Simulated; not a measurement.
**AlNH$_{5}$OF: molecular dynamics (part 1 of 5)**

The run: molecular dynamics of AlNH$_{5}$OF. Method and program: RHF/def2-SVP.

It belongs to a series of runs on one base structure; here: dynamics from the highest image of the converged band. Figures and captions count atoms from 1; the log counts them from 0 in places.

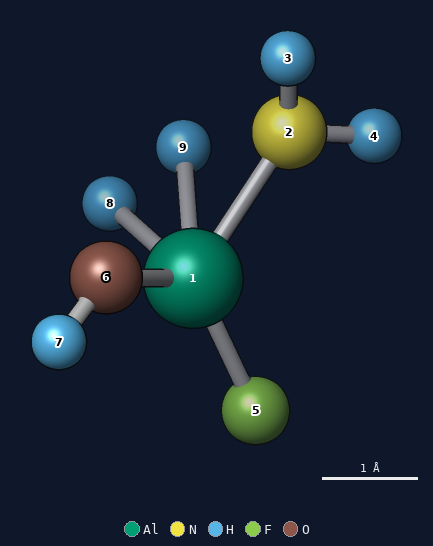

**Figure 1.** The input geometry (ball-and-stick view, seen at a tilt; atoms are numbered from 1 in the order of the input). Sticks mark near contacts. Bond lengths as drawn: Al–F 1.66 Å, Al–H 1.79 to 1.80 Å, Al–N 1.87 Å, Al–O 1.68 Å, H–N 1.01 Å and H–O 0.94 Å.

Input:
```yaml
crystal:
  periodic: [false, false, false]
  atoms:
    - { symbol: Al, position_ang: [-0.14937, 0.16009, 0.237489] }
    - { symbol: "N", position_ang: [0.03436, 0.120498, 2.100113] }
    - { symbol: H, position_ang: [-0.703053, -0.225577, 2.691664] }
    - { symbol: H, position_ang: [0.924421, -0.046785, 2.539657] }
    - { symbol: F, position_ang: [1.270085, -0.010763, -0.598281] }
    - { symbol: O, position_ang: [-1.614114, -0.41765, -0.360278] }
    - { symbol: H, position_ang: [-1.897465, -0.592045, -1.23961] }
    - { symbol: H, position_ang: [-0.265946, 1.901543, 0.693076] }
    - { symbol: H, position_ang: [-0.143316, 1.38719, 1.546071] }
basis:
  gaussian: { orbitals: def2-SVP }
hamiltonian:
  xc: hf
md:
  timestep: 0.5
  n_steps: 200
  ensemble: nve
  temperature: 100.0
  initial_velocities: maxwell_boltzmann
  seed: 8817
```

Machine: 1 thread of Intel Xeon (Granite Rapids), 32 GiB of memory available, shared host.

Command:
```bash
dft run input.yaml --threads 1 --pin off --max-ram 2048MiB --backend cpu --events-out ev --progress --plain --runs-dir out
```

What the program printed:
```
Engine: dft, x86_64-unknown-linux-gnu
Functional definition: HF
  exchange = exact_x
  correlation = 0
875 factors; integrals over basis functions are off by at most 4.6e-4 eV
mean field evaluation 1: about -12877.7044 eV, gradient 4.9e1 eV
mean field evaluation 2: about -12877.7480 eV, gradient 5.0e1 eV
mean field evaluation 4: about -12882.3876 eV, gradient 2.5e0 eV
mean field evaluation 8: about -12882.4229 eV, gradient 2.2e-1 eV
mean field -12882.42303303 eV, -473.4203144438 hartree, gradient 3.3e-5 eV, S^2 0.000000; 0 other end points of the search recorded, 0 dependent functions left out
the calculation of the forces begins
reference -12882.42303303 eV, -473.4203144438 hartree; 21, 21 occupied and 64, 64 virtual orbitals, 875 factors
md step     0: t =     0.00 fs  T =   100.0 K  F+E_penalty+E_count = -12882.42303303 eV  E_kin = 0.090482 eV  conserved = -12882.33255103 eV  (33 SCF iters)
these checks for a lower state are left out or cut short: starts, cluster_reference, orbital_swaps, neighbouring_geometries, increment
875 factors; integrals over basis functions are off by at most 4.6e-4 eV
mean field evaluation 16: about -12882.4217 eV, gradient 1.2e-3 eV
mean field -12882.42165158 eV, -473.4202636765 hartree, gradient 1.0e-5 eV, S^2 0.000000; 0 other end points of the search recorded, 0 dependent functions left out
the calculation of the forces begins
reference -12882.42165158 eV, -473.4202636765 hartree; 21, 21 occupied and 64, 64 virtual orbitals, 875 factors
md step     1: t =     0.50 fs  T =    98.5 K  F+E_penalty+E_count = -12882.42165158 eV  E_kin = 0.089130 eV  conserved = -12882.33252171 eV  (26 SCF iters)
[... from here on the SCF iterations and repeated set-up lines of each step are left out, up to the last step ...]
md step     2: t =     1.00 fs  T =    94.7 K  F+E_penalty+E_count = -12882.41809764 eV  E_kin = 0.085653 eV  conserved = -12882.33244448 eV  (26 SCF iters)
md step     3: t =     1.50 fs  T =    89.8 K  F+E_penalty+E_count = -12882.41356733 eV  E_kin = 0.081211 eV  conserved = -12882.33235655 eV  (25 SCF iters)
md step     4: t =     2.00 fs  T =    85.2 K  F+E_penalty+E_count = -12882.40941892 eV  E_kin = 0.077117 eV  conserved = -12882.33230155 eV  (24 SCF iters)
md step     5: t =     2.50 fs  T =    82.0 K  F+E_penalty+E_count = -12882.40650691 eV  E_kin = 0.074203 eV  conserved = -12882.33230371 eV  (26 SCF iters)
md step     6: t =     3.00 fs  T =    80.1 K  F+E_penalty+E_count = -12882.40481214 eV  E_kin = 0.072459 eV  conserved = -12882.33235342 eV  (26 SCF iters)
md step     7: t =     3.50 fs  T =    78.7 K  F+E_penalty+E_count = -12882.40358461 eV  E_kin = 0.071170 eV  conserved = -12882.33241462 eV  (26 SCF iters)
md step     8: t =     4.00 fs  T =    76.7 K  F+E_penalty+E_count = -12882.40189012 eV  E_kin = 0.069442 eV  conserved = -12882.33244793 eV  (27 SCF iters)
md step     9: t =     4.50 fs  T =    73.8 K  F+E_penalty+E_count = -12882.39921454 eV  E_kin = 0.066782 eV  conserved = -12882.33243263 eV  (27 SCF iters)
md step    10: t =     5.00 fs  T =    70.1 K  F+E_penalty+E_count = -12882.39579019 eV  E_kin = 0.063416 eV  conserved = -12882.33237450 eV  (26 SCF iters)
md step    11: t =     5.50 fs  T =    66.5 K  F+E_penalty+E_count = -12882.39251376 eV  E_kin = 0.060214 eV  conserved = -12882.33229946 eV  (27 SCF iters)
md step    12: t =     6.00 fs  T =    64.4 K  F+E_penalty+E_count = -12882.39054881 eV  E_kin = 0.058310 eV  conserved = -12882.33223912 eV  (27 SCF iters)
md step    13: t =     6.50 fs  T =    64.8 K  F+E_penalty+E_count = -12882.39083273 eV  E_kin = 0.058616 eV  conserved = -12882.33221643 eV  (26 SCF iters)
md step    14: t =     7.00 fs  T =    67.9 K  F+E_penalty+E_count = -12882.39371654 eV  E_kin = 0.061481 eV  conserved = -12882.33223595 eV  (26 SCF iters)
md step    15: t =     7.50 fs  T =    73.6 K  F+E_penalty+E_count = -12882.39889357 eV  E_kin = 0.066612 eV  conserved = -12882.33228114 eV  (26 SCF iters)
md step    16: t =     8.00 fs  T =    81.1 K  F+E_penalty+E_count = -12882.40566195 eV  E_kin = 0.073343 eV  conserved = -12882.33231901 eV  (26 SCF iters)
md step    17: t =     8.50 fs  T =    89.7 K  F+E_penalty+E_count = -12882.41344442 eV  E_kin = 0.081133 eV  conserved = -12882.33231124 eV  (27 SCF iters)
md step    18: t =     9.00 fs  T =    99.6 K  F+E_penalty+E_count = -12882.42238825 eV  E_kin = 0.090160 eV  conserved = -12882.33222865 eV  (32 SCF iters)
md step    19: t =     9.50 fs  T =   112.5 K  F+E_penalty+E_count = -12882.43381705 eV  E_kin = 0.101753 eV  conserved = -12882.33206390 eV  (32 SCF iters)
md step    20: t =    10.00 fs  T =   131.0 K  F+E_penalty+E_count = -12882.45034256 eV  E_kin = 0.118507 eV  conserved = -12882.33183543 eV  (33 SCF iters)
md step    21: t =    10.50 fs  T =   159.2 K  F+E_penalty+E_count = -12882.47558637 eV  E_kin = 0.144008 eV  conserved = -12882.33157846 eV  (33 SCF iters)
md step    22: t =    11.00 fs  T =   201.5 K  F+E_penalty+E_count = -12882.51366056 eV  E_kin = 0.182332 eV  conserved = -12882.33132901 eV  (32 SCF iters)
md step    23: t =    11.50 fs  T =   262.5 K  F+E_penalty+E_count = -12882.56865531 eV  E_kin = 0.237536 eV  conserved = -12882.33111956 eV  (34 SCF iters)
md step    24: t =    12.00 fs  T =   346.1 K  F+E_penalty+E_count = -12882.64420453 eV  E_kin = 0.313198 eV  conserved = -12882.33100678 eV  (31 SCF iters)
md step    25: t =    12.50 fs  T =   454.9 K  F+E_penalty+E_count = -12882.74273124 eV  E_kin = 0.411598 eV  conserved = -12882.33113291 eV  (31 SCF iters)
md step    26: t =    13.00 fs  T =   587.7 K  F+E_penalty+E_count = -12882.86350389 eV  E_kin = 0.531722 eV  conserved = -12882.33178195 eV  (31 SCF iters)
md step    27: t =    13.50 fs  T =   735.4 K  F+E_penalty+E_count = -12882.99877595 eV  E_kin = 0.665448 eV  conserved = -12882.33332760 eV  (31 SCF iters)
md step    28: t =    14.00 fs  T =   876.5 K  F+E_penalty+E_count = -12883.12899024 eV  E_kin = 0.793102 eV  conserved = -12882.33588833 eV  (31 SCF iters)
md step    29: t =    14.50 fs  T =   976.7 K  F+E_penalty+E_count = -12883.22230527 eV  E_kin = 0.883729 eV  conserved = -12882.33857578 eV  (32 SCF iters)
md step    30: t =    15.00 fs  T =  1005.7 K  F+E_penalty+E_count = -12883.24888331 eV  E_kin = 0.909955 eV  conserved = -12882.33892833 eV  (31 SCF iters)
md step    31: t =    15.50 fs  T =   973.3 K  F+E_penalty+E_count = -12883.21530232 eV  E_kin = 0.880633 eV  conserved = -12882.33466934 eV  (32 SCF iters)
md step    32: t =    16.00 fs  T =   952.5 K  F+E_penalty+E_count = -12883.19043800 eV  E_kin = 0.861821 eV  conserved = -12882.32861681 eV  (32 SCF iters)
md step    33: t =    16.50 fs  T =  1029.8 K  F+E_penalty+E_count = -12883.26012941 eV  E_kin = 0.931797 eV  conserved = -12882.32833222 eV  (31 SCF iters)
md step    34: t =    17.00 fs  T =  1207.2 K  F+E_penalty+E_count = -12883.42716063 eV  E_kin = 1.092265 eV  conserved = -12882.33489582 eV  (31 SCF iters)
md step    35: t =    17.50 fs  T =  1390.1 K  F+E_penalty+E_count = -12883.59860702 eV  E_kin = 1.257761 eV  conserved = -12882.34084555 eV  (31 SCF iters)
md step    36: t =    18.00 fs  T =  1484.0 K  F+E_penalty+E_count = -12883.68449509 eV  E_kin = 1.342787 eV  conserved = -12882.34170792 eV  (31 SCF iters)
md step    37: t =    18.50 fs  T =  1464.8 K  F+E_penalty+E_count = -12883.66445098 eV  E_kin = 1.325382 eV  conserved = -12882.33906912 eV  (31 SCF iters)
md step    38: t =    19.00 fs  T =  1366.2 K  F+E_penalty+E_count = -12883.57190185 eV  E_kin = 1.236167 eV  conserved = -12882.33573470 eV  (31 SCF iters)
md step    39: t =    19.50 fs  T =  1239.6 K  F+E_penalty+E_count = -12883.45475235 eV  E_kin = 1.121621 eV  conserved = -12882.33313160 eV  (31 SCF iters)
md step    40: t =    20.00 fs  T =  1128.4 K  F+E_penalty+E_count = -12883.35255407 eV  E_kin = 1.021041 eV  conserved = -12882.33151268 eV  (31 SCF iters)
md step    41: t =    20.50 fs  T =  1061.2 K  F+E_penalty+E_count = -12883.29090044 eV  E_kin = 0.960222 eV  conserved = -12882.33067838 eV  (33 SCF iters)
md step    42: t =    21.00 fs  T =  1053.2 K  F+E_penalty+E_count = -12883.28337149 eV  E_kin = 0.952966 eV  conserved = -12882.33040582 eV  (33 SCF iters)
md step    43: t =    21.50 fs  T =  1109.4 K  F+E_penalty+E_count = -12883.33444653 eV  E_kin = 1.003832 eV  conserved = -12882.33061465 eV  (32 SCF iters)
md step    44: t =    22.00 fs  T =  1225.9 K  F+E_penalty+E_count = -12883.44060960 eV  E_kin = 1.109205 eV  conserved = -12882.33140480 eV  (32 SCF iters)
md step    45: t =    22.50 fs  T =  1388.1 K  F+E_penalty+E_count = -12883.58896981 eV  E_kin = 1.255941 eV  conserved = -12882.33302918 eV  (34 SCF iters)
md step    46: t =    23.00 fs  T =  1567.3 K  F+E_penalty+E_count = -12883.75393492 eV  E_kin = 1.418169 eV  conserved = -12882.33576618 eV  (31 SCF iters)
md step    47: t =    23.50 fs  T =  1718.3 K  F+E_penalty+E_count = -12883.89426851 eV  E_kin = 1.554746 eV  conserved = -12882.33952274 eV  (31 SCF iters)
md step    48: t =    24.00 fs  T =  1783.8 K  F+E_penalty+E_count = -12883.95700542 eV  E_kin = 1.614040 eV  conserved = -12882.34296571 eV  (31 SCF iters)
md step    49: t =    24.50 fs  T =  1721.7 K  F+E_penalty+E_count = -12883.90060740 eV  E_kin = 1.557846 eV  conserved = -12882.34276094 eV  (31 SCF iters)
md step    50: t =    25.00 fs  T =  1556.2 K  F+E_penalty+E_count = -12883.74397949 eV  E_kin = 1.408115 eV  conserved = -12882.33586465 eV  (31 SCF iters)
md step    51: t =    25.50 fs  T =  1408.3 K  F+E_penalty+E_count = -12883.60091748 eV  E_kin = 1.274269 eV  conserved = -12882.32664815 eV  (31 SCF iters)
md step    52: t =    26.00 fs  T =  1415.5 K  F+E_penalty+E_count = -12883.60698629 eV  E_kin = 1.280769 eV  conserved = -12882.32621724 eV  (31 SCF iters)
md step    53: t =    26.50 fs  T =  1583.6 K  F+E_penalty+E_count = -12883.76814056 eV  E_kin = 1.432876 eV  conserved = -12882.33526424 eV  (31 SCF iters)
md step    54: t =    27.00 fs  T =  1778.1 K  F+E_penalty+E_count = -12883.95166457 eV  E_kin = 1.608904 eV  conserved = -12882.34276023 eV  (31 SCF iters)
md step    55: t =    27.50 fs  T =  1870.1 K  F+E_penalty+E_count = -12884.03551879 eV  E_kin = 1.692122 eV  conserved = -12882.34339663 eV  (32 SCF iters)
md step    56: t =    28.00 fs  T =  1828.1 K  F+E_penalty+E_count = -12883.99398817 eV  E_kin = 1.654077 eV  conserved = -12882.33991086 eV  (32 SCF iters)
md step    57: t =    28.50 fs  T =  1694.0 K  F+E_penalty+E_count = -12883.86864194 eV  E_kin = 1.532782 eV  conserved = -12882.33586004 eV  (31 SCF iters)
md step    58: t =    29.00 fs  T =  1529.4 K  F+E_penalty+E_count = -12883.71665586 eV  E_kin = 1.383838 eV  conserved = -12882.33281745 eV  (31 SCF iters)
md step    59: t =    29.50 fs  T =  1384.8 K  F+E_penalty+E_count = -12883.58400647 eV  E_kin = 1.253019 eV  conserved = -12882.33098726 eV  (31 SCF iters)
md step    60: t =    30.00 fs  T =  1292.5 K  F+E_penalty+E_count = -12883.49961889 eV  E_kin = 1.169500 eV  conserved = -12882.33011883 eV  (35 SCF iters)
md step    61: t =    30.50 fs  T =  1268.4 K  F+E_penalty+E_count = -12883.47766180 eV  E_kin = 1.147681 eV  conserved = -12882.32998037 eV  (36 SCF iters)
md step    62: t =    31.00 fs  T =  1315.1 K  F+E_penalty+E_count = -12883.52048437 eV  E_kin = 1.189961 eV  conserved = -12882.33052307 eV  (35 SCF iters)
md step    63: t =    31.50 fs  T =  1422.8 K  F+E_penalty+E_count = -12883.61927867 eV  E_kin = 1.287369 eV  conserved = -12882.33191014 eV  (35 SCF iters)
md step    64: t =    32.00 fs  T =  1566.7 K  F+E_penalty+E_count = -12883.75198355 eV  E_kin = 1.417556 eV  conserved = -12882.33442708 eV  (35 SCF iters)
md step    65: t =    32.50 fs  T =  1704.1 K  F+E_penalty+E_count = -12883.88008459 eV  E_kin = 1.541940 eV  conserved = -12882.33814491 eV  (35 SCF iters)
md step    66: t =    33.00 fs  T =  1776.9 K  F+E_penalty+E_count = -12883.94991071 eV  E_kin = 1.607805 eV  conserved = -12882.34210575 eV  (35 SCF iters)
md step    67: t =    33.50 fs  T =  1732.0 K  F+E_penalty+E_count = -12883.91046712 eV  E_kin = 1.567154 eV  conserved = -12882.34331273 eV  (34 SCF iters)
md step    68: t =    34.00 fs  T =  1570.5 K  F+E_penalty+E_count = -12883.75907312 eV  E_kin = 1.421050 eV  conserved = -12882.33802280 eV  (35 SCF iters)
md step    69: t =    34.50 fs  T =  1391.9 K  F+E_penalty+E_count = -12883.58794178 eV  E_kin = 1.259417 eV  conserved = -12882.32852489 eV  (35 SCF iters)
md step    70: t =    35.00 fs  T =  1340.2 K  F+E_penalty+E_count = -12883.53848944 eV  E_kin = 1.212600 eV  conserved = -12882.32588932 eV  (37 SCF iters)
md step    71: t =    35.50 fs  T =  1452.0 K  F+E_penalty+E_count = -12883.64778157 eV  E_kin = 1.313803 eV  conserved = -12882.33397808 eV  (36 SCF iters)
md step    72: t =    36.00 fs  T =  1609.6 K  F+E_penalty+E_count = -12883.79868138 eV  E_kin = 1.456400 eV  conserved = -12882.34228169 eV  (35 SCF iters)
md step    73: t =    36.50 fs  T =  1676.0 K  F+E_penalty+E_count = -12883.86004981 eV  E_kin = 1.516468 eV  conserved = -12882.34358149 eV  (36 SCF iters)
md step    74: t =    37.00 fs  T =  1609.7 K  F+E_penalty+E_count = -12883.79652092 eV  E_kin = 1.456444 eV  conserved = -12882.34007670 eV  (36 SCF iters)
md step    75: t =    37.50 fs  T =  1451.2 K  F+E_penalty+E_count = -12883.64894127 eV  E_kin = 1.313108 eV  conserved = -12882.33583334 eV  (36 SCF iters)
md step    76: t =    38.00 fs  T =  1264.3 K  F+E_penalty+E_count = -12883.47674973 eV  E_kin = 1.144001 eV  conserved = -12882.33274860 eV  (36 SCF iters)
md step    77: t =    38.50 fs  T =  1100.1 K  F+E_penalty+E_count = -12883.32638295 eV  E_kin = 0.995401 eV  conserved = -12882.33098173 eV  (36 SCF iters)
md step    78: t =    39.00 fs  T =   989.8 K  F+E_penalty+E_count = -12883.22571875 eV  E_kin = 0.895580 eV  conserved = -12882.33013846 eV  (36 SCF iters)
md step    79: t =    39.50 fs  T =   948.8 K  F+E_penalty+E_count = -12883.18838590 eV  E_kin = 0.858460 eV  conserved = -12882.32992584 eV  (37 SCF iters)
md step    80: t =    40.00 fs  T =   980.7 K  F+E_penalty+E_count = -12883.21765620 eV  E_kin = 0.887326 eV  conserved = -12882.33033013 eV  (37 SCF iters)
md step    81: t =    40.50 fs  T =  1077.7 K  F+E_penalty+E_count = -12883.30666625 eV  E_kin = 0.975096 eV  conserved = -12882.33157017 eV  (37 SCF iters)
md step    82: t =    41.00 fs  T =  1217.4 K  F+E_penalty+E_count = -12883.43548309 eV  E_kin = 1.101534 eV  conserved = -12882.33394919 eV  (36 SCF iters)
md step    83: t =    41.50 fs  T =  1359.4 K  F+E_penalty+E_count = -12883.56751205 eV  E_kin = 1.229991 eV  conserved = -12882.33752093 eV  (36 SCF iters)
md step    84: t =    42.00 fs  T =  1447.2 K  F+E_penalty+E_count = -12883.65079834 eV  E_kin = 1.309441 eV  conserved = -12882.34135779 eV  (36 SCF iters)
md step    85: t =    42.50 fs  T =  1428.3 K  F+E_penalty+E_count = -12883.63504402 eV  E_kin = 1.292363 eV  conserved = -12882.34268144 eV  (35 SCF iters)
md step    86: t =    43.00 fs  T =  1299.7 K  F+E_penalty+E_count = -12883.51399419 eV  E_kin = 1.175957 eV  conserved = -12882.33803697 eV  (35 SCF iters)
md step    87: t =    43.50 fs  T =  1149.2 K  F+E_penalty+E_count = -12883.36906971 eV  E_kin = 1.039805 eV  conserved = -12882.32926481 eV  (37 SCF iters)
md step    88: t =    44.00 fs  T =  1111.1 K  F+E_penalty+E_count = -12883.33156270 eV  E_kin = 1.005336 eV  conserved = -12882.32622643 eV  (37 SCF iters)
md step    89: t =    44.50 fs  T =  1228.6 K  F+E_penalty+E_count = -12883.44475872 eV  E_kin = 1.111634 eV  conserved = -12882.33312485 eV  (38 SCF iters)
md step    90: t =    45.00 fs  T =  1401.2 K  F+E_penalty+E_count = -12883.60887126 eV  E_kin = 1.267854 eV  conserved = -12882.34101724 eV  (36 SCF iters)
md step    91: t =    45.50 fs  T =  1500.1 K  F+E_penalty+E_count = -12883.70017257 eV  E_kin = 1.357334 eV  conserved = -12882.34283837 eV  (36 SCF iters)
md step    92: t =    46.00 fs  T =  1477.4 K  F+E_penalty+E_count = -12883.67684742 eV  E_kin = 1.336764 eV  conserved = -12882.34008362 eV  (36 SCF iters)
md step    93: t =    46.50 fs  T =  1361.9 K  F+E_penalty+E_count = -12883.56871510 eV  E_kin = 1.232288 eV  conserved = -12882.33642699 eV  (36 SCF iters)
md step    94: t =    47.00 fs  T =  1207.3 K  F+E_penalty+E_count = -12883.42604509 eV  E_kin = 1.092370 eV  conserved = -12882.33367460 eV  (36 SCF iters)
md step    95: t =    47.50 fs  T =  1058.7 K  F+E_penalty+E_count = -12883.28989816 eV  E_kin = 0.957909 eV  conserved = -12882.33198890 eV  (36 SCF iters)
md step    96: t =    48.00 fs  T =   945.7 K  F+E_penalty+E_count = -12883.18672059 eV  E_kin = 0.855703 eV  conserved = -12882.33101770 eV  (36 SCF iters)
md step    97: t =    48.50 fs  T =   885.9 K  F+E_penalty+E_count = -12883.13206609 eV  E_kin = 0.801536 eV  conserved = -12882.33052978 eV  (36 SCF iters)
md step    98: t =    49.00 fs  T =   887.5 K  F+E_penalty+E_count = -12883.13355400 eV  E_kin = 0.802992 eV  conserved = -12882.33056209 eV  (38 SCF iters)
md step    99: t =    49.50 fs  T =   949.3 K  F+E_penalty+E_count = -12883.19027162 eV  E_kin = 0.858916 eV  conserved = -12882.33135550 eV  (37 SCF iters)
md step   100: t =    50.00 fs  T =  1056.7 K  F+E_penalty+E_count = -12883.28938689 eV  E_kin = 0.956166 eV  conserved = -12882.33322053 eV  (37 SCF iters)
md step   101: t =    50.50 fs  T =  1178.1 K  F+E_penalty+E_count = -12883.40220191 eV  E_kin = 1.065924 eV  conserved = -12882.33627746 eV  (37 SCF iters)
md step   102: t =    51.00 fs  T =  1264.5 K  F+E_penalty+E_count = -12883.48403138 eV  E_kin = 1.144147 eV  conserved = -12882.33988427 eV  (36 SCF iters)
md step   103: t =    51.50 fs  T =  1265.1 K  F+E_penalty+E_count = -12883.48653433 eV  E_kin = 1.144677 eV  conserved = -12882.34185722 eV  (35 SCF iters)
md step   104: t =    52.00 fs  T =  1163.6 K  F+E_penalty+E_count = -12883.39187333 eV  E_kin = 1.052879 eV  conserved = -12882.33899395 eV  (33 SCF iters)
md step   105: t =    52.50 fs  T =  1021.0 K  F+E_penalty+E_count = -12883.25534647 eV  E_kin = 0.923850 eV  conserved = -12882.33149663 eV  (33 SCF iters)
md step   106: t =    53.00 fs  T =   956.4 K  F+E_penalty+E_count = -12883.19233982 eV  E_kin = 0.865387 eV  conserved = -12882.32695254 eV  (34 SCF iters)
md step   107: t =    53.50 fs  T =  1036.1 K  F+E_penalty+E_count = -12883.26876573 eV  E_kin = 0.937449 eV  conserved = -12882.33131672 eV  (34 SCF iters)
md step   108: t =    54.00 fs  T =  1197.2 K  F+E_penalty+E_count = -12883.42200787 eV  E_kin = 1.083234 eV  conserved = -12882.33877375 eV  (33 SCF iters)
md step   109: t =    54.50 fs  T =  1322.0 K  F+E_penalty+E_count = -12883.53790529 eV  E_kin = 1.196164 eV  conserved = -12882.34174082 eV  (33 SCF iters)
md step   110: t =    55.00 fs  T =  1347.8 K  F+E_penalty+E_count = -12883.55966211 eV  E_kin = 1.219515 eV  conserved = -12882.34014726 eV  (32 SCF iters)
md step   111: t =    55.50 fs  T =  1284.1 K  F+E_penalty+E_count = -12883.49910023 eV  E_kin = 1.161846 eV  conserved = -12882.33725448 eV  (32 SCF iters)
```

The run behind this (9 atoms in its input) took 2.6 min (wall time) on one thread of Intel Xeon 6975P-C (Granite Rapids). The machine was shared with other jobs. The program was a development build.
